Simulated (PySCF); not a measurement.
**Run report: CH7ClO2Si2, geometry relaxation**

System: CH7ClO2Si2.
Method: PBE0-D3(BJ)/def2-SVP geometry optimisation, gas phase (PySCF 2.14.0).

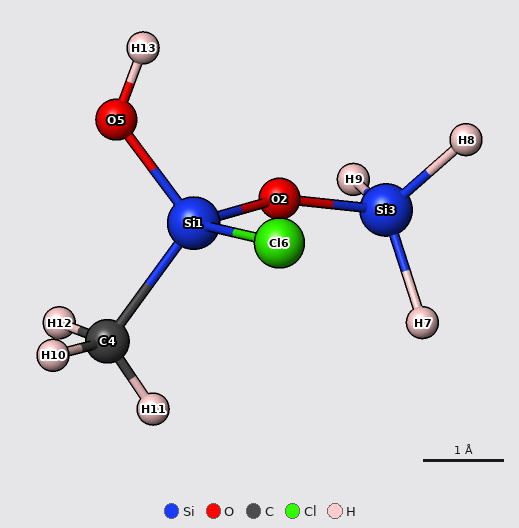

Fig. 1: The starting structure (ball-and-stick view, seen at a tilt; atoms are numbered from 1 in the order of the input).

## The input
```
{"job": {"xc": "PBE0", "basis": "def2-SVP", "d3": "d3bj", "grid": 2, "kind": "geom", "shake": 0.01}, "charge": 0, "multiplicity": 1}
Si    -0.110282    -0.796313     0.481915
O     -0.426498     0.776392     0.122756
Si    -0.179204     2.374311    -0.043317
C      0.866281    -1.627491    -0.900246
O     -1.539705    -1.566399     0.610110
Cl     0.849407    -0.789976     2.239829
H      1.275994     2.585243    -0.279424
H     -0.577558     2.997919     1.212724
H     -0.991878     2.754490    -1.156018
H      1.065847    -2.655873    -0.615328
H      1.757485    -1.119891    -1.099256
H      0.257790    -1.654814    -1.805666
H     -2.237469    -1.294969     1.239328
```

The first line tells a small driver script what to run in PySCF; the rest is the geometry in Å.

Machine: 1 CPU thread, shared host.

Launched with:
```bash
OMP_NUM_THREADS=1 python <driver script> task.json out
```

## What the program printed
```
step   0  E = -1231.06897928  max force = 0.042884
step   1  E = -1231.07840986  max force = 0.010474
step   2  E = -1231.07922887  max force = 0.006385
step   3  E = -1231.07940598  max force = 0.002291
step   4  E = -1231.07948237  max force = 0.001642
step   5  E = -1231.07957704  max force = 0.002701
step   6  E = -1231.07971362  max force = 0.004884
step   7  E = -1231.07983918  max force = 0.004620
step   8  E = -1231.07995339  max force = 0.001802
step   9  E = -1231.08000703  max force = 0.000764
step  10  E = -1231.08002227  max force = 0.000786
step  11  E = -1231.08004509  max force = 0.000688
step  12  E = -1231.08006348  max force = 0.000754
step  13  E = -1231.08008610  max force = 0.001119
step  14  E = -1231.08010613  max force = 0.000853
step  15  E = -1231.08012447  max force = 0.000485
step  16  E = -1231.08013146  max force = 0.000234
optimisation converged
```

## Trajectory as extended XYZ (Å, eV, eV/Å), 8 of the 17 frames kept, from step=0 to step=16
```
13
Properties=species:S:1:pos:R:3:forces:R:3 step=0 energy=-33499.09321
Si   -0.1103   -0.7963    0.4819   -0.2966   0.3559  -1.8549
O    -0.4265    0.7764    0.1228   -0.0641  -1.1745   0.0675
Si   -0.1792    2.3743   -0.0433    0.9223  -0.3727   0.4916
C     0.8663   -1.6275   -0.9002   -2.2052  -0.3930   1.1669
O    -1.5397   -1.5664    0.6101   -1.1388  -0.3943   0.5521
Cl    0.8494   -0.7900    2.2398    0.8000  -0.0953   1.2381
H     1.2760    2.5852   -0.2794    0.0699   0.2891  -0.1165
H    -0.5776    2.9979    1.2127   -0.1928   0.5902   0.4635
H    -0.9919    2.7545   -1.1560   -0.6123   0.7213  -0.9614
H     1.0658   -2.6559   -0.6153    0.2468  -0.4687   0.1068
H     1.7575   -1.1199   -1.0993    1.8860   0.9908  -0.3613
H     0.2578   -1.6548   -1.8057   -0.2217   0.0826  -0.2343
H    -2.2375   -1.2950    1.2393    0.8064  -0.1315  -0.5581
13
Properties=species:S:1:pos:R:3:forces:R:3 step=2 energy=-33499.37212
Si   -0.1772   -0.7921    0.4431    0.2018  -0.1320   0.3284
O    -0.4784    0.7554    0.0115   -0.0730   0.1411  -0.1227
Si   -0.1874    2.3798   -0.1438   -0.0004  -0.0536   0.0311
C     0.9072   -1.6845   -0.7504   -0.1019   0.0189  -0.1361
O    -1.5882   -1.6259    0.5982   -0.0112   0.0127   0.0307
Cl    0.7846   -0.7082    2.2992   -0.1247   0.0233  -0.1750
H     1.2627    2.6182   -0.4037    0.0129   0.0100   0.0091
H    -0.6017    3.0905    1.0999    0.0186   0.0029   0.0095
H    -0.9859    2.8948   -1.2920    0.0016  -0.0101  -0.0063
H     1.1307   -2.6941   -0.3780    0.0154  -0.0135   0.0138
H     1.8539   -1.1469   -0.9027    0.0096   0.0096   0.0313
H     0.3996   -1.7790   -1.7239    0.0224   0.0003   0.0258
H    -2.2196   -1.3064    1.2511    0.0291  -0.0097  -0.0395
13
Properties=species:S:1:pos:R:3:forces:R:3 step=5 energy=-33499.38159
Si   -0.1883   -0.7947    0.4567   -0.0672   0.0582  -0.1389
O    -0.5357    0.7383   -0.0242   -0.0751  -0.0995  -0.0428
Si   -0.1752    2.3491   -0.1479    0.0595   0.0599   0.0399
C     0.8946   -1.6619   -0.7576    0.0597  -0.0116   0.0797
O    -1.5750   -1.6641    0.6321    0.0057  -0.0017  -0.0001
Cl    0.7515   -0.6175    2.2925    0.0774  -0.0018   0.1090
H     1.2908    2.5400   -0.3653   -0.0049  -0.0102  -0.0057
H    -0.5790    3.0657    1.0970   -0.0096  -0.0055  -0.0050
H    -0.9226    2.9070   -1.3099   -0.0041   0.0006   0.0025
H     1.1638   -2.6648   -0.3945   -0.0163   0.0031  -0.0100
H     1.8224   -1.0916   -0.9134   -0.0064  -0.0032  -0.0176
H     0.3754   -1.7646   -1.7217   -0.0097   0.0063  -0.0160
H    -2.2224   -1.3393    1.2647   -0.0090   0.0055   0.0048
13
Properties=species:S:1:pos:R:3:forces:R:3 step=7 energy=-33499.38872
Si   -0.2185   -0.7732    0.4389   -0.1448  -0.0336  -0.2376
O    -0.6529    0.7154   -0.1244    0.0038  -0.1091   0.0313
Si   -0.1615    2.3016   -0.1439    0.0442   0.1274   0.0362
C     0.8897   -1.6412   -0.7525    0.0492   0.0326   0.0391
O    -1.5590   -1.6992    0.6742    0.0519   0.0008  -0.0156
Cl    0.7321   -0.4522    2.2464    0.1068   0.0343   0.1624
H     1.3235    2.3913   -0.2897   -0.0102  -0.0261  -0.0040
H    -0.5662    2.9933    1.1153   -0.0086  -0.0243  -0.0068
H    -0.8102    2.9701   -1.3053   -0.0135  -0.0064  -0.0138
H     1.2064   -2.6259   -0.3795   -0.0439   0.0009   0.0212
H     1.7916   -1.0392   -0.9400   -0.0118   0.0025  -0.0128
H     0.3552   -1.7780   -1.7042    0.0118  -0.0181  -0.0259
H    -2.2298   -1.3611    1.2736   -0.0349   0.0190   0.0263
13
Properties=species:S:1:pos:R:3:forces:R:3 step=9 energy=-33499.39329
Si   -0.2238   -0.7636    0.4123    0.0071  -0.0026   0.0290
O    -0.6664    0.7188   -0.1530    0.0205   0.0192  -0.0133
Si   -0.1640    2.3070   -0.1338   -0.0169  -0.0137   0.0061
C     0.8904   -1.6543   -0.7546   -0.0273   0.0063  -0.0393
O    -1.5582   -1.6883    0.6773    0.0071  -0.0045   0.0129
Cl    0.7579   -0.4147    2.2152   -0.0088   0.0010  -0.0209
H     1.3227    2.3798   -0.2579    0.0011   0.0030   0.0015
H    -0.5907    2.9697    1.1322    0.0036   0.0002   0.0025
H    -0.7945    2.9960   -1.2939    0.0005  -0.0020  -0.0003
H     1.1889   -2.6306   -0.3467    0.0012  -0.0015   0.0104
H     1.7970   -1.0629   -0.9496    0.0049  -0.0028   0.0126
H     0.3690   -1.8188   -1.7103    0.0087  -0.0055   0.0053
H    -2.2279   -1.3365    1.2715   -0.0018   0.0029  -0.0065
13
Properties=species:S:1:pos:R:3:forces:R:3 step=11 energy=-33499.39433
Si   -0.2177   -0.7570    0.3972    0.0086   0.0153   0.0354
O    -0.6621    0.7207   -0.1789    0.0184   0.0018  -0.0247
Si   -0.1684    2.3114   -0.1267   -0.0141  -0.0116   0.0039
C     0.8826   -1.6747   -0.7617   -0.0009  -0.0091   0.0115
O    -1.5502   -1.6741    0.6940   -0.0093  -0.0035   0.0153
Cl    0.7886   -0.3800    2.1821   -0.0064  -0.0085  -0.0226
H     1.3206    2.3941   -0.2057    0.0001   0.0035  -0.0024
H    -0.6354    2.9556    1.1345   -0.0002   0.0057  -0.0002
H    -0.7698    3.0079   -1.2978    0.0005   0.0031   0.0034
H     1.1702   -2.6434   -0.3272    0.0054  -0.0006  -0.0092
H     1.7969   -1.0970   -0.9616    0.0014  -0.0029  -0.0023
H     0.3654   -1.8587   -1.7154   -0.0069   0.0081   0.0011
H    -2.2205   -1.3031    1.2759    0.0035  -0.0011  -0.0090
13
Properties=species:S:1:pos:R:3:forces:R:3 step=14 energy=-33499.39599
Si   -0.1753   -0.7474    0.3852   -0.0291   0.0027  -0.0272
O    -0.6042    0.7194   -0.2311    0.0172  -0.0303  -0.0131
Si   -0.1884    2.3286   -0.1224    0.0005   0.0234   0.0082
C     0.8595   -1.7405   -0.7715    0.0363  -0.0077   0.0439
O    -1.5184   -1.6206    0.7595    0.0025  -0.0021  -0.0042
Cl    0.9022   -0.3315    2.1151    0.0153   0.0081   0.0291
H     1.2951    2.4834   -0.0600   -0.0023  -0.0055  -0.0054
H    -0.8006    2.9390    1.0937   -0.0020  -0.0033  -0.0019
H    -0.7103    3.0114   -1.3386   -0.0057   0.0000   0.0000
H     1.1159   -2.7067   -0.3119   -0.0102  -0.0012  -0.0146
H     1.7951   -1.2102   -1.0018   -0.0095   0.0048  -0.0165
H     0.3172   -1.9309   -1.7092   -0.0117   0.0090  -0.0078
H    -2.1875   -1.1923    1.3015   -0.0013   0.0022   0.0097
13
Properties=species:S:1:pos:R:3:forces:R:3 step=16 energy=-33499.39668
Si   -0.1574   -0.7467    0.3907   -0.0114  -0.0074  -0.0042
O    -0.5806    0.7131   -0.2443    0.0120   0.0014  -0.0088
Si   -0.1993    2.3308   -0.1290   -0.0059   0.0013   0.0055
C     0.8593   -1.7551   -0.7684   -0.0039   0.0032  -0.0107
O    -1.5032   -1.6080    0.7837    0.0029   0.0013  -0.0066
Cl    0.9317   -0.3169    2.1109    0.0031   0.0075   0.0084
H     1.2794    2.5137   -0.0415   -0.0011   0.0005  -0.0025
H    -0.8465    2.9280    1.0756    0.0026  -0.0016   0.0016
H    -0.7150    3.0035   -1.3536   -0.0034  -0.0022  -0.0003
H     1.1064   -2.7282   -0.3197   -0.0015  -0.0002   0.0036
H     1.7964   -1.2351   -1.0145    0.0002   0.0010   0.0029
H     0.2993   -1.9311   -1.6994    0.0027  -0.0027   0.0011
H    -2.1701   -1.1663    1.3179    0.0036  -0.0021   0.0100
```

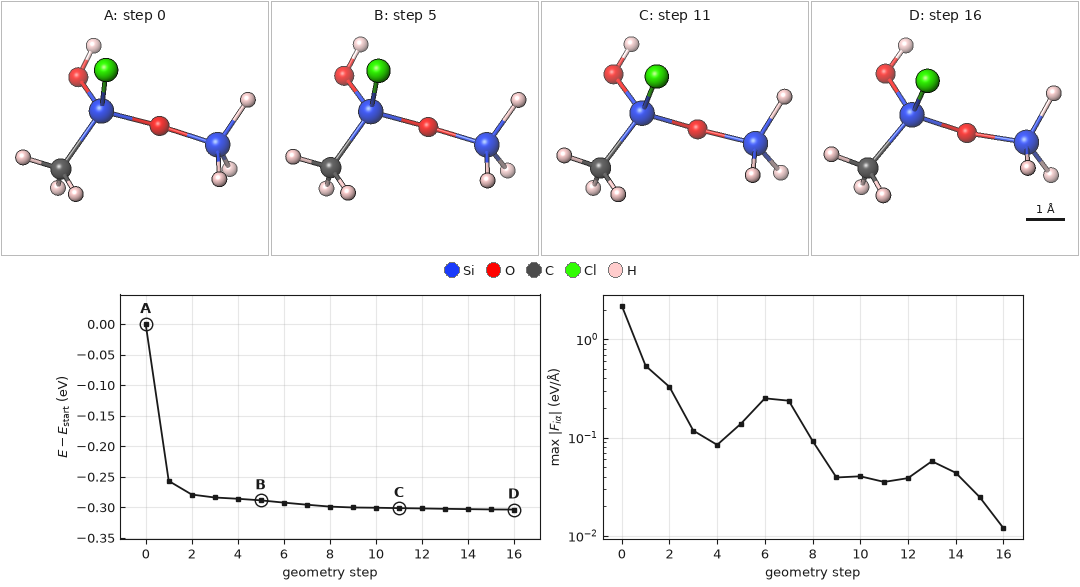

Fig. 2: Frames of the relaxation (ball-and-stick view, seen at a tilt) above the curves, on which the letters mark them (steps are counted from 0).

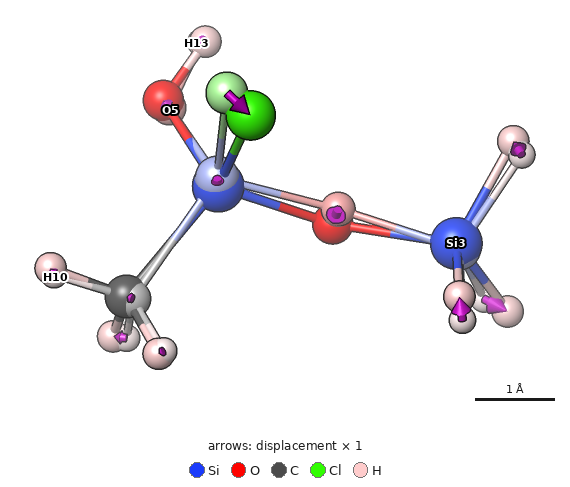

Fig. 3: Start (faint) and end (solid) with the displacements as pink arrows, at true length (ball-and-stick view, seen at a tilt). The two geometries are laid on each other by the best rigid fit. After 16 geometry steps the energy has fallen by 0.303 eV. Largest force component: 2.2 eV/Å at the start, 0.012 eV/Å at the end. Cl6 moves most after the best rigid fit: 0.42 Å. By element the largest moves are Cl 0.42 Å, H 0.40 Å, O 0.36 Å, Si 0.15 Å, C 0.10 Å. Among the contacts that change: Si1–Cl6 2.003 → 2.081 Å, Si3–H9 1.429 → 1.489 Å, C4–H11 1.045 → 1.100 Å, Si1–C4 1.885 → 1.842 Å. Among the angles that change: Si1–O2–Si3 159.0° → 140.8°, Si1–O5–H13 123.1° → 117.4°, H8–Si3–H9 113.7° → 109.4°. (Atoms are counted from 1 in the order of the input.)

## Key numbers

| quantity | value |
| --- | --- |
| outcome | converged |
| total energy | −1231.080131 hartree |
| dipole moment | 0.93 D |
| point group | C1 |
| wall time | 3.2 min |
| peak memory | 0.68 GiB |

Hardware: one thread of AMD EPYC 7R43. The machine was shared with other jobs.
